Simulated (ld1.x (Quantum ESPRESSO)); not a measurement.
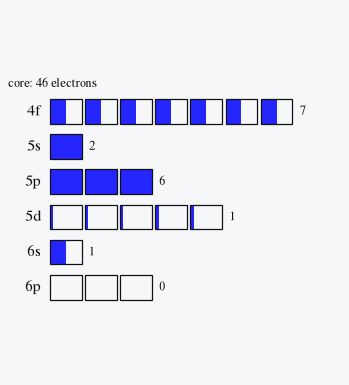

**Figure 1.** The valence shells of the reference configuration: a box for each of the 2l + 1 orbitals, shaded by the share of the shell that is filled, with the electron count at the right.

# Pseudopotential generation, with input and output: Gd

Gadolinium (Gd, Z = 64), core [Kr] 4d10, reference valence 4f7 5s2 5p6 5d1 6s1 6p0 (an ion of charge +1), valence charge 18. Computed at this level: ultrasoft potential, LDA (PZ), scalar-relativistic, made with ld1.x (Quantum ESPRESSO) 7.5.

Input:
```
 &input
   title='Gd', zed=64., rel=1, dft='PZ', iswitch=3,
   config='[Xe] 4f7 5d1 6s1 6p0',
   nld=4, rlderiv=4.00, eminld=-6.0, emaxld=5.0, deld=0.02
 /
 &inputp
   pseudotype=3, tm=.true., lloc=-1, rcloc=2.40,
   nlcc=.false.,
   file_pseudopw='Gd.UPF', file_wfcaegen='ae.wfc', file_wfcncgen='nc.wfc', file_beta='beta', file_chi='chi', file_wfcusgen='us.wfc'
 /
8
5S  1  0   2.00   0.00  1.70  2.30  0.0
6S  2  0   1.00   0.00  1.70  2.30  0.0
5P  2  1   6.00   0.00  2.15  2.50  0.0
6P  3  1   0.00   0.00  2.15  2.50  0.0
5D  3  2   1.00   0.00  3.50  3.70  0.0
5D  3  2   0.00   0.95  3.50  3.70  0.0
4F  4  3   7.00   0.00  1.15  1.45  0.0
4F  4  3   0.00  -0.50  1.15  1.45  0.0
 &test
   configts(1)='4f7 5s2 5p6 5d1 6s1 6p0'
 /
```

Input of the test run:
```
 &input
   title='Gd', zed=64., rel=1, dft='PZ', iswitch=2,
   config='[Xe] 4f7 5d1 6s1 6p0'
 /
 &test
   file_pseudo='Gd.UPF', nconf=10,
   configts(1)='4f7 5s2 5p6 5d1 6s1 6p0',
   configts(2)='4f7 5s2 5p6 5d1 6s2 6p0',
   configts(3)='4f7 5s2 5p6 5d1 6s0 6p0',
   configts(4)='4f7 5s2 5p6 5d0 6s0 6p0',
   configts(5)='4f6 5s2 5p6 5d0 6s0 6p0',
   configts(6)='4f7 5s2 5p6 5d1 6s0 6p2',
   configts(7)='4f7 5s2 5p6 5d2 6s0 6p0',
   configts(8)='4f7 5s2 5p6 5d1.5 6s1.5 6p0',
   configts(9)='4f7 5s2 5p6 5d1 6s1 6p0', lsdts(9)=1,
   configts(10)='4f7 5s2 5p6 5d1 6s2 6p0', lsdts(10)=1
 /
```

Run as:
```bash
ld1.x < Gd.in > Gd.out
```

Log:
```
     Program LD1 v.7.5
     --------------------------- All-electron run ----------------------------

     Gd
     scalar relativistic calculation

     atomic number is 64.00
     dft =PZ   lsd =0 sic =0 latt =0  beta=0.20 tr2=1.0E-14
     Exchange-correlation= PZ
                           (   1   1   0   0   0   0   0)
     mesh =1263 r(mesh) = 101.10069 a.u. xmin = -7.00 dx = 0.01250
     1 Ry =  13.60569312 eV, c = 137.03599908

     n l     nl                  e(Ry)          e(Ha)          e(eV)
     1 0     1S 1( 2.00)     -3679.6414     -1839.8207    -50064.0711
     2 0     2S 1( 2.00)      -608.0355      -304.0178     -8272.7445
     2 1     2P 1( 6.00)      -541.3680      -270.6840     -7365.6868
     3 0     3S 1( 2.00)      -135.1258       -67.5629     -1838.4804
     3 1     3P 1( 6.00)      -114.4737       -57.2368     -1557.4936
     4 0     4S 1( 2.00)       -27.5557       -13.7778      -374.9140
     4 1     4P 1( 6.00)       -20.7437       -10.3718      -282.2324
     3 2     3D 1(10.00)       -87.1522       -43.5761     -1185.7655
     5 0     5S 1( 2.00)        -4.1375        -2.0687       -56.2935
     5 1     5P 1( 6.00)        -2.4820        -1.2410       -33.7700
     4 2     4D 1(10.00)       -11.3191        -5.6596      -154.0044
     4 3     4F 1( 7.00)        -1.1263        -0.5632       -15.3241
     5 2     5D 1( 1.00)        -0.6356        -0.3178        -8.6472
     6 0     6S 1( 1.00)        -0.7020        -0.3510        -9.5505
     6 1     6P 1( 0.00)        -0.4329        -0.2164        -5.8896

     final scf error:  4.7E-15 reached in  27 iterations

     Etot =  -22526.632072 Ry,  -11263.316036 Ha, -306490.443061 eV

     Ekin =   24185.263417 Ry,   12092.631708 Ha,  329057.272150 eV
     Encl =  -54937.082116 Ry,  -27468.541058 Ha, -747457.080343 eV
     Eh   =    8706.761174 Ry,    4353.380587 Ha,  118461.520630 eV
     Exc  =    -481.574547 Ry,    -240.787273 Ha,   -6552.155497 eV

     normalization and overlap integrals

     s(1S/1S) =  1.000000  <r> =   0.0219  <r2> =    0.0007  r(max) =   0.0140
     s(2S/2S) =  1.000000  <r> =   0.0933  <r2> =    0.0103  r(max) =   0.0794
     s(2P/2P) =  1.000000  <r> =   0.0824  <r2> =    0.0083  r(max) =   0.0642
     s(3S/3S) =  1.000000  <r> =   0.2447  <r2> =    0.0684  r(max) =   0.2239
     s(3P/3P) =  1.000000  <r> =   0.2432  <r2> =    0.0685  r(max) =   0.2212
     s(4S/4S) =  1.000000  <r> =   0.5531  <r2> =    0.3454  r(max) =   0.5174
     s(4P/4P) =  1.000000  <r> =   0.5855  <r2> =    0.3900  r(max) =   0.5372
     s(3D/3D) =  1.000000  <r> =   0.2213  <r2> =    0.0575  r(max) =   0.1811
     s(5S/5S) =  1.000000  <r> =   1.3309  <r2> =    1.9935  r(max) =   1.1956
     s(5P/5P) =  1.000000  <r> =   1.5589  <r2> =    2.7617  r(max) =   1.3547
     s(4D/4D) =  1.000000  <r> =   0.6362  <r2> =    0.4697  r(max) =   0.5577
     s(4F/4F) =  1.000000  <r> =   0.8636  <r2> =    0.9806  r(max) =   0.5647
     s(5D/5D) =  1.000000  <r> =   2.5556  <r2> =    7.7738  r(max) =   1.9467
     s(6S/6S) =  1.000000  <r> =   3.6200  <r2> =   14.7121  r(max) =   3.1696
     s(6P/6P) =  1.000000  <r> =   4.5951  <r2> =   23.7385  r(max) =   4.0193

     ------------------------ End of All-electron run ------------------------

     --------------------- Generating US pseudopotential ---------------------

      Generating local potential from pseudized AE potential:
      Matching radius rcloc =   2.4000

      Local pseudo, rcloc= 2.378 Estimated cut-off energy=     4.23 Ry

      Wfc   5S  rcut= 1.718  Using Troullier-Martins method
      Wfc-us  5S rcutus= 2.319  Estimated cut-off energy=    10.48 Ry

      Wfc   6S  rcut= 1.718  Using Troullier-Martins method
      Wfc-us  6S rcutus= 2.319  Estimated cut-off energy=    21.39 Ry

      Wfc   5P  rcut= 2.151  Using Troullier-Martins method
      Wfc-us  5P rcutus= 2.500  Estimated cut-off energy=    13.71 Ry

      Wfc   6P  rcut= 2.151  Using Troullier-Martins method
      Wfc-us  6P rcutus= 2.500  Estimated cut-off energy=    25.55 Ry

      Wfc   5D  rcut= 3.459  Using Troullier-Martins method
      Wfc-us  5D rcutus= 3.729  Estimated cut-off energy=     8.50 Ry

      Wfc   5D  rcut= 3.459  Using Troullier-Martins method
      Wfc-us  5D rcutus= 3.729  Estimated cut-off energy=     8.08 Ry

      Wfc   4F  rcut= 1.152  Using Troullier-Martins method
      Wfc-us  4F rcutus= 1.442  Estimated cut-off energy=    76.80 Ry

      Wfc   4F  rcut= 1.152  Using Troullier-Martins method
      Wfc-us  4F rcutus= 1.442  Estimated cut-off energy=    91.16 Ry

     ------------------- End of pseudopotential generation -------------------

     --------------------------- All-electron run ----------------------------

     Gd
     scalar relativistic calculation

     atomic number is 64.00
     dft =PZ   lsd =0 sic =0 latt =0  beta=0.20 tr2=1.0E-14
     Exchange-correlation= PZ
                           (   1   1   0   0   0   0   0)
     mesh =1263 r(mesh) = 101.10069 a.u. xmin = -7.00 dx = 0.01250
     1 Ry =  13.60569312 eV, c = 137.03599908

     n l     nl                  e(Ry)          e(Ha)          e(eV)
     1 0     1S 1( 2.00)     -3679.6414     -1839.8207    -50064.0711
     2 0     2S 1( 2.00)      -608.0355      -304.0178     -8272.7445
     2 1     2P 1( 6.00)      -541.3680      -270.6840     -7365.6868
     3 0     3S 1( 2.00)      -135.1258       -67.5629     -1838.4804
     3 1     3P 1( 6.00)      -114.4737       -57.2368     -1557.4936
     4 0     4S 1( 2.00)       -27.5557       -13.7778      -374.9140
     4 1     4P 1( 6.00)       -20.7437       -10.3718      -282.2324
     3 2     3D 1(10.00)       -87.1522       -43.5761     -1185.7655
     5 0     5S 1( 2.00)        -4.1375        -2.0687       -56.2935
     5 1     5P 1( 6.00)        -2.4820        -1.2410       -33.7700
     4 2     4D 1(10.00)       -11.3191        -5.6596      -154.0044
     4 3     4F 1( 7.00)        -1.1263        -0.5632       -15.3241
     5 2     5D 1( 1.00)        -0.6356        -0.3178        -8.6472
     6 0     6S 1( 1.00)        -0.7020        -0.3510        -9.5505
     6 1     6P 1( 0.00)        -0.4329        -0.2164        -5.8896

     final scf error:  4.7E-15 reached in  27 iterations

     Etot =  -22526.632072 Ry,  -11263.316036 Ha, -306490.443061 eV

     Ekin =   24185.263417 Ry,   12092.631708 Ha,  329057.272150 eV
     Encl =  -54937.082116 Ry,  -27468.541058 Ha, -747457.080343 eV
     Eh   =    8706.761174 Ry,    4353.380587 Ha,  118461.520630 eV
     Exc  =    -481.574547 Ry,    -240.787273 Ha,   -6552.155497 eV

     normalization and overlap integrals

     s(1S/1S) =  1.000000  <r> =   0.0219  <r2> =    0.0007  r(max) =   0.0140
     s(2S/2S) =  1.000000  <r> =   0.0933  <r2> =    0.0103  r(max) =   0.0794
     s(2P/2P) =  1.000000  <r> =   0.0824  <r2> =    0.0083  r(max) =   0.0642
     s(3S/3S) =  1.000000  <r> =   0.2447  <r2> =    0.0684  r(max) =   0.2239
     s(3P/3P) =  1.000000  <r> =   0.2432  <r2> =    0.0685  r(max) =   0.2212
     s(4S/4S) =  1.000000  <r> =   0.5531  <r2> =    0.3454  r(max) =   0.5174
     s(4P/4P) =  1.000000  <r> =   0.5855  <r2> =    0.3900  r(max) =   0.5372
     s(3D/3D) =  1.000000  <r> =   0.2213  <r2> =    0.0575  r(max) =   0.1811
     s(5S/5S) =  1.000000  <r> =   1.3309  <r2> =    1.9935  r(max) =   1.1956
     s(5P/5P) =  1.000000  <r> =   1.5589  <r2> =    2.7617  r(max) =   1.3547
     s(4D/4D) =  1.000000  <r> =   0.6362  <r2> =    0.4697  r(max) =   0.5577
     s(4F/4F) =  1.000000  <r> =   0.8636  <r2> =    0.9806  r(max) =   0.5647
     s(5D/5D) =  1.000000  <r> =   2.5556  <r2> =    7.7738  r(max) =   1.9467
     s(6S/6S) =  1.000000  <r> =   3.6200  <r2> =   14.7121  r(max) =   3.1696
     s(6P/6P) =  1.000000  <r> =   4.5951  <r2> =   23.7385  r(max) =   4.0193

     ------------------------ End of All-electron run ------------------------

     Computing logarithmic derivative in   3.99437

       Warning: n=4, l=3 expected 0 nodes, found 1
       Setting wfc to zero for this iteration
       (This warning will only be printed once per wavefunction)

       Warning: n=2, l=0 expected 1 nodes, found 0
       Setting wfc to zero for this iteration
       (This warning will only be printed once per wavefunction)

       Warning: n=1, l=0 expected 0 nodes, found 1
       Setting wfc to zero for this iteration
       (This warning will only be printed once per wavefunction)

       Warning: n=2, l=1 expected 0 nodes, found 1
       Setting wfc to zero for this iteration
       (This warning will only be printed once per wavefunction)

       Warning: n=3, l=2 expected 0 nodes, found 1
       Setting wfc to zero for this iteration
       (This warning will only be printed once per wavefunction)

     Computing logarithmic derivative in   3.99437
     Computing the partial wave expansion
     R is outside the sphere for l=    0 j= 0.00
     R is outside the sphere for l=    0 j= 0.00
     R is outside the sphere for l=    1 j= 0.00
     R is outside the sphere for l=    1 j= 0.00
     R is outside the sphere for l=    2 j= 0.00
     R is outside the sphere for l=    2 j= 0.00
     R is outside the sphere for l=    3 j= 0.00
     R is outside the sphere for l=    3 j= 0.00

     ---------------------- Testing the pseudopotential ----------------------

     Gd
     scalar relativistic calculation

     atomic number is 64.00   valence charge is 18.00
     dft =PZ   lsd =0 sic =0 latt =0  beta=0.20 tr2=1.0E-14
     mesh =1263 r(mesh) = 101.10069 xmin = -7.00 dx = 0.01250

     n l     nl             e AE (Ry)        e PS (Ry)    De AE-PS (Ry)
     4 3     4F   1( 7.00)       -1.12630       -1.41337        0.28707  !
     1 0     5S   1( 2.00)       -4.13750       -4.41150        0.27400  !
     2 1     5P   1( 6.00)       -2.48205       -2.75146        0.26941  !
     3 2     5D   1( 1.00)       -0.63556       -0.86188        0.22632  !
     2 0     6S   1( 1.00)       -0.70195       -0.30080       -0.40115  !
     3 1     6P   1( 0.00)       -0.43288       -0.56274        0.12986  !

     eps = 6.4E-15  iter = 28

     Etot =  -22526.632072 Ry,  -11263.316036 Ha, -306490.443061 eV
     Etotps =  -218.176824 Ry,    -109.088412 Ha,   -2968.446918 eV

     Ekin =      53.853170 Ry,      26.926585 Ha,     732.709709 eV
     Encl =    -442.459981 Ry,    -221.229991 Ha,   -6019.974724 eV
     Ehrt =     188.697104 Ry,      94.348552 Ha,    2567.354897 eV
     Ecxc =     -22.057341 Ry,     -11.028670 Ha,    -300.105413 eV
     Epseu=       3.790223 Ry,       1.895112 Ha,      51.568614 eV

     ---------------------- End of pseudopotential test ----------------------
```

Output of the test run (extracts):
```
     ---------------------- Testing the pseudopotential ----------------------

     Gd
     scalar relativistic calculation

     atomic number is 64.00   valence charge is 18.00
     dft =PZ   lsd =0 sic =0 latt =0  beta=0.20 tr2=1.0E-14
     mesh =1263 r(mesh) = 101.10069 xmin = -7.00 dx = 0.01250

     n l     nl             e AE (Ry)        e PS (Ry)    De AE-PS (Ry)
     4 3     4F   1( 7.00)       -1.12630       -1.41337        0.28707  !
     1 0     5S   1( 2.00)       -4.13750       -4.41150        0.27400  !
     2 1     5P   1( 6.00)       -2.48205       -2.75146        0.26941  !
     3 2     5D   1( 1.00)       -0.63556       -0.86188        0.22632  !
     2 0     6S   1( 1.00)       -0.70195       -0.30080       -0.40115  !
     3 1     6P   1( 0.00)       -0.43288       -0.56274        0.12986  !

     eps = 7.2E-15  iter = 28

     Etot =  -22526.632072 Ry,  -11263.316036 Ha, -306490.443061 eV
     Etotps =  -218.176824 Ry,    -109.088412 Ha,   -2968.446918 eV

     Ekin =      53.853170 Ry,      26.926585 Ha,     732.709708 eV
     Encl =    -442.459981 Ry,    -221.229991 Ha,   -6019.974725 eV
     Ehrt =     188.697105 Ry,      94.348552 Ha,    2567.354898 eV
     Ecxc =     -22.057341 Ry,     -11.028670 Ha,    -300.105413 eV
     Epseu=       3.790223 Ry,       1.895112 Ha,      51.568614 eV

     ---------------------- End of pseudopotential test ----------------------
```

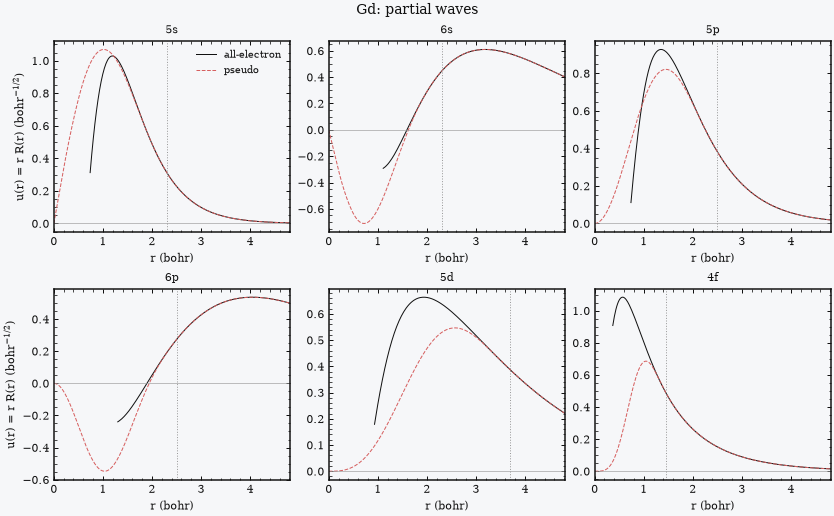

**Figure 2.** All-electron valence functions (solid) with their pseudo partners (dashed). Dotted lines mark the matching radii. The innermost oscillations of some all-electron curves aren't drawn. Pseudo-waves: 5s has no node; 6s has a node at about 1.6 bohr; 5p has no node; 6p has a node at about 1.9 bohr; 5d has no node; 4f has no node. A node in 6s and 6p is allowed, since a lower shell of the same l is also in the valence. In the spherical-Bessel test 5s stands at −5.014 Ry at the top cutoff of 400 Ry against −4.138 Ry all-electron and −4.412 Ry from the radial solver of ld1.x; 5d stands at −0.278 Ry at the top cutoff of 400 Ry against −0.636 Ry all-electron and −0.862 Ry from the radial solver of ld1.x; 6s stands at −0.762 Ry at the top cutoff of 400 Ry against −0.702 Ry all-electron and −0.301 Ry from the radial solver of ld1.x (1 more miss too). The test also has a d level at −4.3 Ry, far below the valence levels of the same l, which points to ghost states. No cutoff can be given, and the search for ghost states has no verdict. The p channel couldn't be tested for ghost states or cutoffs, since the overlap operator isn't positive definite there.

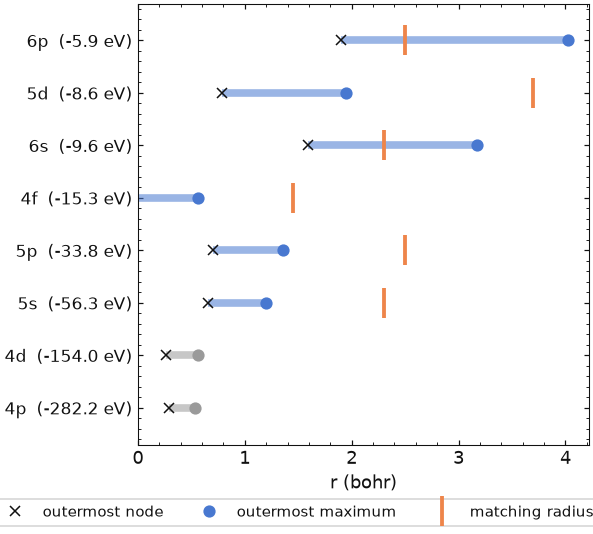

**Figure 3.** Outer shells of the all-electron reference atom: each bar runs from the outermost node (or the nucleus) to the outermost maximum of u(r); the tick is the radius chosen for the pseudo-wave. Shells without a tick have no pseudo-wave of their own. Levels, nodes and maxima are from ld1.x, scalar-relativistic.

- Radii against the shells: 5s: 2.30 bohr, outside the maximum; 5p: 2.50 bohr, outside the maximum; 4f: 1.45 bohr, outside the maximum; 6s: 2.30 bohr, between node and maximum; 5d: 3.70 bohr, outside the maximum; 6p: 2.50 bohr, between node and maximum.

Summary:

- outcome: generated, but the overlap operator is not positive, so unusable; the Bessel test doesn't meet the 5s level; the pseudo-atom misses its reference levels by up to 5.46 eV (6s); ld1.x warns of wrong node counts
- reference test: the pseudo-atom misses its own reference levels by up to 5.46 eV
- configuration tests: test run stopped at test 1 of 9 (negative rho)
- lowest eigenvalue of the overlap operator S in a Bessel basis (separate test): -35 (p channel); it is negative, so in a basis up to 400 Ry S is not positive definite
- range over which the phases arctan(r u′/u) at the test radius agree within 0.05 rad (a looser test near the poles than one of phase shifts): s: not judged, since its reference level lies on a steep step; d: not judged, since its reference level lies on a steep step; p: not judged; f: not judged, the stored energies step over a narrow level
- hardware: 1 CPU thread, shared host
- wall time: 2.1 s

Notes:

The scattering phases part by more than π/2 and stay apart in s from about −0.8 Ry: a level there is either far displaced or one that only the pseudo-atom has. In the reference test the empty 6p level comes out at −0.563 Ry against −0.433 Ry all-electron. In the spherical-Bessel test 5s stands at −5.014 Ry at the top cutoff of 400 Ry against −4.138 Ry all-electron and −4.412 Ry from the radial solver of ld1.x; 5d stands at −0.278 Ry at the top cutoff of 400 Ry against −0.636 Ry all-electron and −0.862 Ry from the radial solver of ld1.x; 6s stands at −0.762 Ry at the top cutoff of 400 Ry against −0.702 Ry all-electron and −0.301 Ry from the radial solver of ld1.x (1 more miss too). The test also has a d level at −4.3 Ry, far below the valence levels of the same l, which points to ghost states. No cutoff can be given, and the search for ghost states has no verdict. The p channel couldn't be tested for ghost states or cutoffs, since the overlap operator isn't positive definite there. ld1.x warns that it found 1 node in place of 0 for 4f, 0 nodes in place of 1 for 6s, 1 node in place of 0 for 5s and 1 node in place of 0 for 5p. It picks states by counting nodes, so it can end on another state than the one meant. In the reference test 6s misses its all-electron level by 0.401 Ry.
